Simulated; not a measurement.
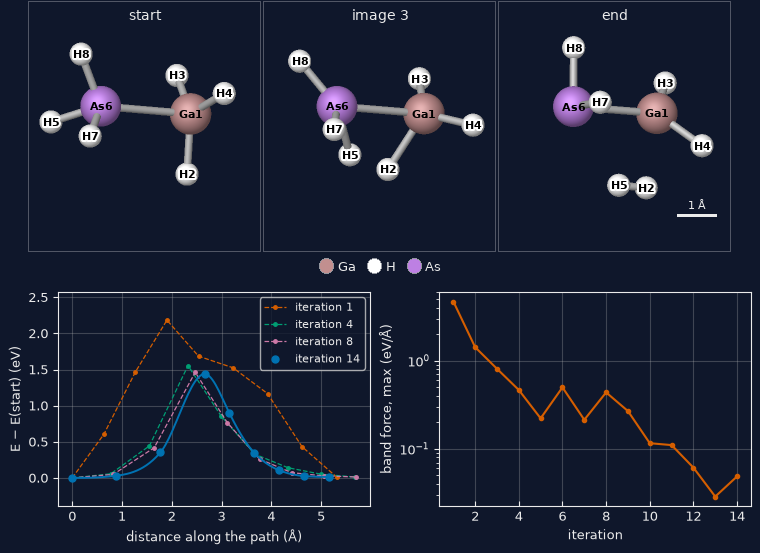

A nudged-elastic-band calculation for GaAsH6. Images are numbered from 0 (start) to 8 (end). The plot follows the band through its iterations. A ball-and-stick model, seen at a tilt.

Theory: RKS PBE-D4/def2-SVP. Settings: 7 movable images; climbing image; force threshold 0.05 eV/Å; iteration limit 60; starting path through a guess of the saddle point.

Q: Did the band converge, and can the barrier be trusted?

A: The result is final at these settings. The band converged in 14 iterations. The largest component of the band force went from 4.7 to 0.049 eV/Å. The climbing image converged on the top of the path. Its vibrational analysis gives one imaginary mode (1085i cm⁻¹), as a transition state must have. The first iteration put the highest image at 2.18 eV. The highest point, image 3, lies 1.44 eV above the start and 1.42 eV above the end; the end is at +0.01 eV relative to the start.

Wall-clock times: PBE-D4/def2-SVP vibrational analysis, 44 s; PBE-D4/def2-SVP path search (8 atoms), 2.1 min. They ran on 2 threads of Intel Xeon Platinum 8259CL (Skylake/Cascade Lake). This isn't a like-for-like benchmark. The hosts were shared, and the program was a development build.
